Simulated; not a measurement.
# Ca2Se: candidate structures, part 3 of 4

2 trial structures of Ca2Se are relaxed, then compared.

DFT PBE, scalar-relativistic, plane waves, PAW. Earlier steps stand in the parts before.

### 8 Coarse relaxation (candidate B)

File input.yaml:

```yaml
crystal:
  lattice:
    - [-2.0095116065, 2.0095116065, 4.9295831597]
    - [2.0095116065, -2.0095116065, 4.9295831597]
    - [2.0095116065, 2.0095116065, -4.9295831597]
  atoms:
    - { symbol: Ca, position: [0.665, 0.665, 0.0] }
    - { symbol: Ca, position: [0.335, 0.335, 0.0] }
    - { symbol: Se, position: [0.0, 0.0, 0.0] }
basis:
  ecutwfc: 420
kpoints:
  mp_grid: { grid: [6, 6, 6] }
hamiltonian:
  xc: pbe
scf:
  occupations: { method: gaussian, width: 0.1 }
  lower_state_search: "off"
output:
  forces: true
  stress: true
  eigenvalues: true
relax:
  adjacent_minimum: "off"
  f_tol: 0.04
  max_steps: 70
  cell: { stress_tol: 0.4 }
```

Launch:

```sh
> dft run input.yaml --threads 1 --pin off --max-ram 2560MiB --backend cpu --events-out ev --progress --plain --runs-dir out
```

Output:

```text
Warning: RAYON_NUM_THREADS=1 ignored (pool sized by the plan → 1); use --threads N
basis.fft_grid_basis auto: the FFT boxes are laid along the combinations [[1, 0, 1], [0, 1, 1], [0, 0, 1]] of the cell's own vectors, 4.019, 4.019 and 5.690 Å long. The dense box has 27×27×40 points. Along the cell's own vectors, as sized, it would have 40×40×40, 2.19 times as many. Of the 16 symmetry operations that the crystal satisfies within crystal.symmetry.tolerance (time reversal apart; of a slab, those that keep its plane) the dense box along the cell's own vectors carries 16, and the one as laid loses 12 of those. basis.fft_grid_basis: typed keeps the cell's own vectors: state it where this run's energies or levels are differenced outside the engine with another run's, or held beside a run that keeps those vectors.
Engine: dft, x86_64-unknown-linux-gnu
Pseudopotentials: kind: paw
Pseudopotential: Ca, paw, valence charge 10, recommended cutoff 420 eV (normal), Ca.paw
Pseudopotential: Se, paw, valence charge 16, recommended cutoff 420 eV (normal), Se.paw
Functional definition: PBE
  parameter kappa = 0.804
  parameter beta = 0.06672455060314922
  exchange = pbe_x(kappa = kappa, mu = beta*pi^2/3)
  correlation = pbe_c(beta = beta)
Crystal: 3 atoms, lattice volume = 79.625 Å³
Basis set: ecut = 420 eV, 1549 PW (Γ), FFT grids on a1+a3, a2+a3, a3, exchange–correlation on 54×54×80 points (8 copies of the dense FFT grid, shifted against one another)
Bands: 22, of which v1, the nominal top of the filled ones, is band 18 counted from 1 (17 counted from 0)
Symmetry: 16 space group operations
Space group: I4/mmm (ITA 139), of the structure as read, at distance tolerance 4.3e-5 Å
k-points: 30 of 216
Non-local potential: Ca, projectors of the file, l = 0: 3, l = 1: 2, l = 2: 2
Non-local potential: Se, projectors of the file, l = 0: 2, l = 1: 2, l = 2: 3, l = 3: 1
PAW form: soft (Blöchl's): semilocal exchange-correlation on the pseudo side does not see the compensation charge
PAW one-centre angular grid: Ca, 110 points (default); XC on 64 Gauss nodes
PAW one-centre angular grid: Se, 590 points (default); XC on 64 Gauss nodes
Initial density: superposition of atomic densities (neutral atoms: chi_scale 0, normalization atom), corrected by the library's trained network
Initial wavefunctions: pseudopotential atomic-orbital guess
Functional: x = pbe(κ = 0.804, μ = 0.2195149727645171), c = pbe(β = 0.06672455060314922)
SCF iter   1: F=—  HF=-9105.029688 eV  |F-HF|=—  |Δ(HF+E_count)|=         —  Δρ=2.61e-3  dr2=6.93e-3  ethr=1.77e-3  ⟨swp⟩=6.8  Hψ=3576  notcnv=0
preconditioner: auto → Kerker (q_TF=auto, 2.390 Å⁻¹)  [metal: Δε(μ)=0.059 eV  Ē_g=4.356 eV  σ=0.100 eV  W_gap=0.30  n_scr=14 (ndim 8)  ℏωp=11.8 eV  f_vac=0.000  D(μ)=3.54/eV (n_scr^D=32)]
SCF iter   2: F=—  HF=-9105.029463 eV  |F-HF|=—  |Δ(HF+E_count)|=   2.24e-4  Δρ=1.75e-3  dr2=3.89e-3  ethr=1.92e-5  ⟨swp⟩=1.3  Hψ=908  notcnv=0
SCF iter   3: F=—  HF=-9105.029226 eV  |F-HF|=—  |Δ(HF+E_count)|=   2.38e-4  Δρ=5.40e-4  dr2=3.42e-4  ethr=1.08e-5  ⟨swp⟩=3.0  Hψ=1230  notcnv=0
SCF iter   4: F=—  HF=-9105.029071 eV  |F-HF|=—  |Δ(HF+E_count)|=   1.55e-4  Δρ=2.64e-4  dr2=7.42e-5  ethr=9.51e-7  ⟨swp⟩=2.0  Hψ=1185  notcnv=0
SCF iter   5: F=—  HF=-9105.029072 eV  |F-HF|=—  |Δ(HF+E_count)|=   1.60e-6  Δρ=8.63e-5  dr2=1.27e-5  ethr=2.06e-7  ⟨swp⟩=2.0  Hψ=753  notcnv=0
SCF iter   6: F=—  HF=-9105.029072 eV  |F-HF|=—  |Δ(HF+E_count)|=   5.73e-7  Δρ=2.60e-5  dr2=1.44e-6  ethr=3.52e-8  ⟨swp⟩=2.2  Hψ=795  notcnv=0
SCF iter   7: F=—  HF=-9105.029072 eV  |F-HF|=—  |Δ(HF+E_count)|=   5.70e-8  Δρ=8.33e-6  dr2=1.67e-7  ethr=4.01e-9  ⟨swp⟩=2.1  Hψ=817  notcnv=0
SCF iter   8: F=-9105.029072 eV  HF=-9105.029072 eV  |F-HF|=6.19e-9  |Δ(HF+E_count)|=   2.75e-8  Δρ=2.36e-6  dr2=9.24e-9  ethr=2.78e-10  ⟨swp⟩=4.7  Hψ=2342  notcnv=0
SCF 1 converged in 8 iterations: F = -9105.029072 eV  dr2 = 9.24e-9
relax step   1: F+E_penalty+E_count = -9105.02907158 eV  Δ(F+E_penalty+E_count) = +0.000e0 eV  max|allowed force component| = 6.827e-1 eV/Å  Δτ_max = 0.0000 Å  P = +1.841 GPa  Ω = 79.625 Å³  (8 SCF iters, dr2 threshold 1.00e-7 eV, accepted)
Crystal: 3 atoms, lattice volume = 83.192 Å³
Basis set: ecut = 420 eV, 1637 PW (Γ), FFT grids on a1+a3, a2+a3, a3, exchange–correlation on 54×54×80 points (8 copies of the dense FFT grid, shifted against one another)
Initial density: handed on by an earlier stage of this run
Initial wavefunctions: those handed on with the density
iter 1 solved again at ethr=9.94e-4 eV; its pass at ethr=3.10e-3 eV (dr2=3.58e-1 eV) is discarded
SCF iter   1: F=—  HF=-9105.380064 eV  |F-HF|=—  |Δ(HF+E_count)|=         —  Δρ=1.24e-2  dr2=3.54e-1  ethr=9.94e-4  ⟨swp⟩=1.0  Hψ=4663  notcnv=0
preconditioner: auto → Kerker (q_TF=auto, 2.373 Å⁻¹)  [metal: Δε(μ)=0.060 eV  Ē_g=4.487 eV  σ=0.100 eV  W_gap=0.32  n_scr=14 (ndim 8)  ℏωp=11.5 eV  f_vac=0.000  D(μ)=1.92/eV (n_scr^D=10)]
SCF iter   2: F=—  HF=-9105.316836 eV  |F-HF|=—  |Δ(HF+E_count)|=   6.32e-2  Δρ=6.81e-3  dr2=1.31e-1  ethr=9.85e-4  ⟨swp⟩=1.9  Hψ=748  notcnv=0
SCF iter   3: F=—  HF=-9105.281834 eV  |F-HF|=—  |Δ(HF+E_count)|=   3.50e-2  Δρ=1.85e-3  dr2=1.36e-2  ethr=3.65e-4  ⟨swp⟩=2.8  Hψ=1249  notcnv=0
SCF iter   4: F=—  HF=-9105.277783 eV  |F-HF|=—  |Δ(HF+E_count)|=   4.05e-3  Δρ=1.02e-3  dr2=1.90e-3  ethr=3.77e-5  ⟨swp⟩=2.0  Hψ=1420  notcnv=0
SCF iter   5: F=—  HF=-9105.277246 eV  |F-HF|=—  |Δ(HF+E_count)|=   5.37e-4  Δρ=4.74e-4  dr2=2.48e-4  ethr=5.29e-6  ⟨swp⟩=2.0  Hψ=1201  notcnv=0
SCF iter   6: F=—  HF=-9105.277257 eV  |F-HF|=—  |Δ(HF+E_count)|=   1.06e-5  Δρ=1.10e-4  dr2=1.21e-5  ethr=6.89e-7  ⟨swp⟩=2.0  Hψ=809  notcnv=0
SCF iter   7: F=—  HF=-9105.277262 eV  |F-HF|=—  |Δ(HF+E_count)|=   5.05e-6  Δρ=2.85e-5  dr2=8.90e-7  ethr=3.36e-8  ⟨swp⟩=2.1  Hψ=1213  notcnv=0
SCF iter   8: F=-9105.277262 eV  HF=-9105.277262 eV  |F-HF|=2.58e-8  |Δ(HF+E_count)|=   4.21e-7  Δρ=7.56e-6  dr2=6.29e-8  ethr=8.33e-10  ⟨swp⟩=6.4  Hψ=3128  notcnv=0
SCF 2 converged in 8 iterations: F = -9105.277262 eV  dr2 = 6.29e-8
relax step   2: F+E_penalty+E_count = -9105.27726248 eV  Δ(F+E_penalty+E_count) = -2.482e-1 eV  max|allowed force component| = 1.644e-1 eV/Å  Δτ_max = 0.1407 Å  P = +0.626 GPa  Ω = 83.192 Å³  energy of the carried Pulay correction = -1.580e-4 eV  (8 SCF iters, dr2 threshold 3.00e-7 eV, accepted)
Crystal: 3 atoms, lattice volume = 84.444 Å³
Basis set: ecut = 420 eV, 1645 PW (Γ), FFT grids on a1+a3, a2+a3, a3, exchange–correlation on 54×54×80 points (8 copies of the dense FFT grid, shifted against one another)
iter 1 solved again at ethr=3.99e-4 eV; its pass at ethr=3.10e-3 eV (dr2=1.44e-1 eV) is discarded
SCF iter   1: F=—  HF=-9105.528397 eV  |F-HF|=—  |Δ(HF+E_count)|=         —  Δρ=7.85e-3  dr2=1.42e-1  ethr=3.99e-4  ⟨swp⟩=1.1  Hψ=4896  notcnv=0
preconditioner: auto → Kerker (q_TF=auto, 2.367 Å⁻¹)  [metal: Δε(μ)=0.064 eV  Ē_g=4.520 eV  σ=0.100 eV  W_gap=0.34  n_scr=24 (ndim 8)  ℏωp=11.4 eV  f_vac=0.000  D(μ)=1.91/eV (n_scr^D=10)]
SCF iter   2: F=—  HF=-9105.503885 eV  |F-HF|=—  |Δ(HF+E_count)|=   2.45e-2  Δρ=4.36e-3  dr2=5.64e-2  ethr=3.93e-4  ⟨swp⟩=1.6  Hψ=678  notcnv=0
SCF iter   3: F=—  HF=-9105.489022 eV  |F-HF|=—  |Δ(HF+E_count)|=   1.49e-2  Δρ=1.15e-3  dr2=5.99e-3  ethr=1.57e-4  ⟨swp⟩=2.8  Hψ=1220  notcnv=0
SCF iter   4: F=—  HF=-9105.487268 eV  |F-HF|=—  |Δ(HF+E_count)|=   1.75e-3  Δρ=6.75e-4  dr2=8.53e-4  ethr=1.66e-5  ⟨swp⟩=2.1  Hψ=1331  notcnv=0
SCF iter   5: F=—  HF=-9105.486996 eV  |F-HF|=—  |Δ(HF+E_count)|=   2.71e-4  Δρ=3.14e-4  dr2=1.28e-4  ethr=2.37e-6  ⟨swp⟩=2.0  Hψ=1245  notcnv=0
SCF iter   6: F=—  HF=-9105.486992 eV  |F-HF|=—  |Δ(HF+E_count)|=   4.29e-6  Δρ=8.00e-5  dr2=6.34e-6  ethr=3.57e-7  ⟨swp⟩=2.0  Hψ=811  notcnv=0
SCF iter   7: F=—  HF=-9105.486994 eV  |F-HF|=—  |Δ(HF+E_count)|=   2.33e-6  Δρ=2.05e-5  dr2=4.38e-7  ethr=1.76e-8  ⟨swp⟩=2.1  Hψ=1200  notcnv=0
SCF iter   8: F=-9105.486995 eV  HF=-9105.486995 eV  |F-HF|=5.66e-9  |Δ(HF+E_count)|=   1.68e-7  Δρ=5.43e-6  dr2=3.00e-8  ethr=8.33e-10  ⟨swp⟩=7.0  Hψ=3258  notcnv=0
SCF 3 converged in 8 iterations: F = -9105.486995 eV  dr2 = 3.00e-8
relax step   3: F+E_penalty+E_count = -9105.48699457 eV  Δ(F+E_penalty+E_count) = -2.097e-1 eV  max|allowed force component| = 3.119e-1 eV/Å  Δτ_max = 0.1000 Å  P = +0.486 GPa  Ω = 84.444 Å³  energy of the carried Pulay correction = -2.118e-4 eV  (8 SCF iters, dr2 threshold 3.00e-7 eV, accepted)
[... from here on, the SCF cycles and remarks between the steps are left out ...]
relax step   4: F+E_penalty+E_count = -9105.71989190 eV  Δ(F+E_penalty+E_count) = -2.329e-1 eV  max|allowed force component| = 2.110e-1 eV/Å  Δτ_max = 0.0251 Å  P = +0.995 GPa  Ω = 84.583 Å³  energy of the carried Pulay correction = -2.177e-4 eV  (7 SCF iters, dr2 threshold 3.00e-7 eV, accepted)
relax step   5: F+E_penalty+E_count = -9105.92477968 eV  Δ(F+E_penalty+E_count) = -2.049e-1 eV  max|allowed force component| = 1.308e-2 eV/Å  Δτ_max = 0.0089 Å  P = +1.184 GPa  Ω = 84.984 Å³  energy of the carried Pulay correction = -2.348e-4 eV  (7 SCF iters, dr2 threshold 3.00e-7 eV, accepted)
relax step   6: F+E_penalty+E_count = -9106.06820022 eV  Δ(F+E_penalty+E_count) = -1.434e-1 eV  max|allowed force component| = 2.956e-2 eV/Å  Δτ_max = 0.0219 Å  P = +1.027 GPa  Ω = 85.640 Å³  energy of the carried Pulay correction = -2.625e-4 eV  (6 SCF iters, dr2 threshold 3.00e-7 eV, accepted)
relax step   7: F+E_penalty+E_count = -9106.13299497 eV  Δ(F+E_penalty+E_count) = -6.479e-2 eV  max|allowed force component| = 3.249e-2 eV/Å  Δτ_max = 0.0155 Å  P = +0.115 GPa  Ω = 87.462 Å³  energy of the carried Pulay correction = -3.383e-4 eV  (7 SCF iters, dr2 threshold 3.00e-7 eV, accepted)
relax step   8: F+E_penalty+E_count = -9106.13667680 eV  Δ(F+E_penalty+E_count) = -3.682e-3 eV  max|allowed force component| = 4.316e-3 eV/Å  Δτ_max = 0.0011 Å  P = -0.109 GPa  Ω = 87.783 Å³  energy of the carried Pulay correction = -3.514e-4 eV  (6 SCF iters, dr2 threshold 3.00e-7 eV, accepted)
relax step   9: F+E_penalty+E_count = -9106.18353503 eV  Δ(F+E_penalty+E_count) = -4.686e-2 eV  max|allowed force component| = 5.069e-3 eV/Å  Δτ_max = 0.0000 Å  P = +0.602 GPa  Ω = 87.783 Å³  stress off target by 1.86e0 GPa  SCF on the basis re-selected at this cell (its energy is not comparable with the rows above)  (7 SCF iters)
relax step  10: F+E_penalty+E_count = -9106.19570641 eV  Δ(F+E_penalty+E_count) = -1.217e-2 eV  max|allowed force component| = 7.883e-3 eV/Å  Δτ_max = 0.0055 Å  P = +0.189 GPa  Ω = 88.998 Å³  energy of the carried Pulay correction = -5.383e-5 eV  (7 SCF iters, dr2 threshold 3.00e-7 eV, accepted)
relax step  11: F+E_penalty+E_count = -9106.19663623 eV  Δ(F+E_penalty+E_count) = -9.298e-4 eV  max|allowed force component| = 8.159e-3 eV/Å  Δτ_max = 0.0049 Å  P = -0.041 GPa  Ω = 89.726 Å³  energy of the carried Pulay correction = -8.704e-5 eV  (7 SCF iters, dr2 threshold 3.00e-7 eV, accepted)
iter 1 solved again at ethr=5.16e-8 eV; its pass at ethr=3.10e-3 eV (dr2=1.86e-5 eV) is discarded
SCF iter   1: F=—  HF=-9106.195553 eV  |F-HF|=—  |Δ(HF+E_count)|=         —  Δρ=3.64e-4  dr2=2.65e-6  ethr=5.16e-8  ⟨swp⟩=3.0  Hψ=5684  notcnv=0
preconditioner: auto → Kerker (q_TF=auto, 2.343 Å⁻¹)  [metal: Δε(μ)=0.030 eV  Ē_g=4.474 eV  σ=0.100 eV  W_gap=0.17  n_scr=20 (ndim 8)  ℏωp=11.1 eV  f_vac=0.000  D(μ)=1.79/eV (n_scr^D=10)]
SCF iter   2: F=—  HF=-9106.196425 eV  |F-HF|=—  |Δ(HF+E_count)|=   8.72e-4  Δρ=1.84e-4  dr2=6.66e-7  ethr=7.35e-9  ⟨swp⟩=2.0  Hψ=754  notcnv=0
SCF iter   3: F=—  HF=-9106.196720 eV  |F-HF|=—  |Δ(HF+E_count)|=   2.94e-4  Δρ=2.69e-6  dr2=4.51e-9  ethr=1.85e-9  ⟨swp⟩=2.0  Hψ=768  notcnv=0
SCF iter   4: F=-9106.196720 eV  HF=-9106.196720 eV  |F-HF|=1.18e-9  |Δ(HF+E_count)|=   4.23e-8  Δρ=6.87e-7  dr2=1.54e-9  ethr=5.33e-12  ⟨swp⟩=4.6  Hψ=2653  notcnv=0
SCF 12 converged in 4 iterations: F = -9106.196720 eV  dr2 = 1.54e-9
relax step  12: F+E_penalty+E_count = -9106.19671962 eV  Δ(F+E_penalty+E_count) = -8.339e-5 eV  max|allowed force component| = 8.177e-3 eV/Å  Δτ_max = 0.0000 Å  P = -0.041 GPa  Ω = 89.726 Å³  stress off target by 1.06e-1 GPa  SCF on the basis re-selected at this cell (its energy is not comparable with the rows above)  (4 SCF iters)
basis re-selected at this cell: Δ(F+E_penalty+E_count) = -8.339e-5 eV, ΔP = -0.001 GPa vs the last step (what re-selecting the basis moved, of the pressure what is left beyond the Pulay correction that the steps carried, after the strain that the cell walked since its last selection, with what the two solves' SCF thresholds leave and, on support functions, any second-order correction that the steps lacked; it is no measure of the basis error at this ecutwfc). This SCF's stress stands 1.06e-1 GPa from its target on what of the cell is left free (relax.cell.stress_tol is 4.00e-1 GPa) and its largest allowed force component is 8.18e-3 eV/Å (relax.f_tol is 4.00e-2 eV/Å): within both
SCF converged after 4 iterations
Free energy (F): -9106.196720 eV
Harris-Foulkes:  -9106.196720 eV  (|F-HF|=1.18e-9)
Internal energy: -9106.187787 eV  (E = F + TS)
E sigma→0 (E₀):  -9106.192253 eV
Entropy (-TS):   -0.008933 eV (-2.978 meV/atom)
Fermi energy:    7.821516 eV
--- Per-component energies (eV) ---
  E_band       = -695.599179
  E_kinetic    = 673.730443
  E_local      = -4535.810143  (includes V_loc(G=0)·N_el)
  E_nonlocal   = -469.113912
  E_hartree    = 1993.024825
  E_xc         = -378.974446
  E_vxc        = -440.957246  (∫ρ·V_xc dr)
  E_paw        = -3627.594727  (= ΣΔE_a)
  E_vpaw       = 90.504035  (= ΣTr[D̂ρ^β])
  E_aug_tail   = -0.000606  (compensation charges beyond the density's cutoff)
  E_ewald      = -2761.449220
  E_smearing   = -0.008933  (= −TS)
  E_closure    = -0.000000  (closes the sum)
  Σ components = -9106.196720   (vs F -9106.196720, Δ=0.00e0)
--- Forces (eV/Å), atoms counted from 1 ---
  atom   1  Ca     0.00000000     0.00000000     0.00817690
  atom   2  Ca    -0.00000000     0.00000000    -0.00817690
  atom   3  Se     0.00000000     0.00000000     0.00000000
  max |Σ_I F_I| component: 3.30e-17 eV/Å
--- Stress (GPa, compression-positive) ---
       -0.008752      -0.000000      -0.000000
       -0.000000      -0.008752       0.000000
       -0.000000       0.000000      -0.106114
  P = ⅓ Tr σ = -0.0412 GPa (-0.412 kbar)
--- Band table (eV; the first three rows and the last of 30) ---
  k-point 0: bands = ["-40.1918", "-40.1891", "-40.1891", "-40.1721", "-40.1699", "-34.3130", "-34.2970", "-15.3958", "-15.2517", "-15.2517", "-15.2507", "-15.2507", "-15.2109", "-5.9553", "3.1872", "5.1999", "5.6189", "5.6189", "8.5364", "8.7743", "8.8962", "10.3906"]
  k-point 1: bands = ["-40.1917", "-40.1892", "-40.1892", "-40.1722", "-40.1695", "-34.3073", "-34.2927", "-15.3766", "-15.2925", "-15.2809", "-15.2808", "-15.2807", "-15.2085", "-5.7349", "3.6059", "4.3777", "4.6495", "6.0735", "8.8734", "9.4870", "9.6192", "9.9446"]
  k-point 2: bands = ["-40.1915", "-40.1893", "-40.1893", "-40.1724", "-40.1688", "-34.2959", "-34.2843", "-15.3626", "-15.3407", "-15.3395", "-15.3392", "-15.3287", "-15.2095", "-5.3032", "3.4372", "3.5210", "4.1868", "7.0065", "8.9221", "9.4344", "9.5310", "9.9199"]
  k-point 29: bands = ["-40.1918", "-40.1891", "-40.1891", "-40.1721", "-40.1699", "-34.3078", "-34.3023", "-15.3446", "-15.2642", "-15.2642", "-15.2639", "-15.2381", "-15.2381", "-5.9434", "2.7474", "5.6185", "5.6185", "6.9214", "7.7220", "8.1731", "9.2919", "9.3183"]
--- Relaxed structure (10 steps of the walk, 10 accepted, 2 SCFs on fresh bases) ---
  F+E_penalty+E_count = -9106.19671962 eV   max|allowed force component| = 8.177e-3 eV/Å   (the final SCF, on the basis selected at the relaxed cell)
  cell:  # Å, volume = 89.7263 Å³
    - [-1.8446565385491074, 1.8446565385491074, 6.592177066362272]
    - [1.8446565385491074, -1.8446565385491074, 6.592177066362272]
    - [1.8446565385491074, 1.8446565385491074, -6.592177066362272]
  atoms:
    - { symbol: Ca, position: [0.6321886211923488, 0.6321886211923488, 4.651911527152439e-33] }
    - { symbol: Ca, position: [0.36781137880765163, 0.36781137880765163, 5.437745792001487e-33] }
    - { symbol: Se, position: [-2.346004276329626e-19, -2.346004276329694e-19, -6.967980622542831e-33] }
```

It took 20 s on 1 thread of Intel Xeon 6975P-C (Granite Rapids), shared host; peak memory 0.41 GiB.

Relaxation path:

| step | energy from step 1 (eV/cell) | largest force component (eV/Å) | pressure (GPa) | volume (Å³) |
| --- | --- | --- | --- | --- |
| 1 | 0.0000 | 0.6827 | 1.84 | 79.63 |
| 2 | -0.2482 | 0.1644 | 0.63 | 83.19 |
| 3 | -0.4579 | 0.3119 | 0.49 | 84.44 |
| 4 | -0.6908 | 0.2110 | 1.00 | 84.58 |
| 5 | -0.8957 | 0.0131 | 1.18 | 84.98 |
| 6 | -1.0391 | 0.0296 | 1.03 | 85.64 |
| 7 | -1.1039 | 0.0325 | 0.12 | 87.46 |
| 8 | -1.1076 | 0.0043 | -0.11 | 87.78 |
| 9 | -1.1545 | 0.0051 | 0.60 | 87.78 |
| 10 | -1.1666 | 0.0079 | 0.19 | 89.00 |
| 11 | -1.1676 | 0.0082 | -0.04 | 89.73 |
| 12 | -1.1676 | 0.0082 | -0.04 | 89.73 |

Step 1 is the start. Steps 9, 12 each repeat the geometry before them on a plane-wave basis chosen anew, so the energy can jump there without any move.

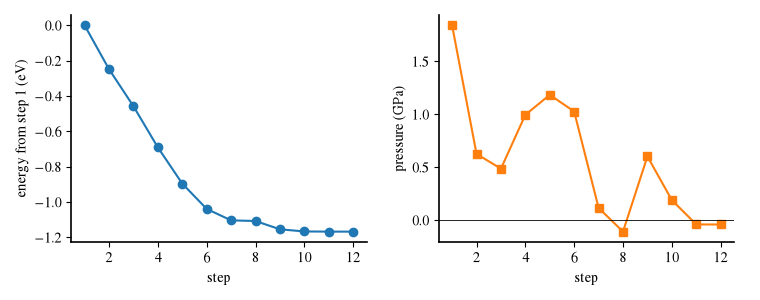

Energy and pressure along the relaxation.

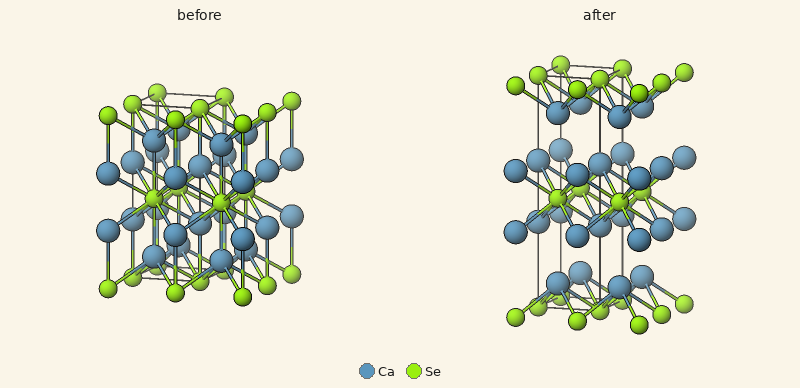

Before and after, at one scale.

Lengths and angles in the start's conventional setting:

|  | before | after | change |
| --- | --- | --- | --- |
| a (Å) | 4.019 | 3.689 | -8.2 % |
| b (Å) | 4.019 | 3.689 | -8.2 % |
| c (Å) | 9.859 | 13.184 | +33.7 % |
| volume (Å³/atom) | 26.54 | 29.91 | +12.7 % |
| shortest distance (Å) | 3.254 | 3.137 | -3.6 % |
| space group (0.01 Å) | I4/mmm | I4/mmm | same |

Forces and stress were held to the start's 16 operations: a distortion of lower symmetry was not tested.

(Part 3 of 4 ends here.)
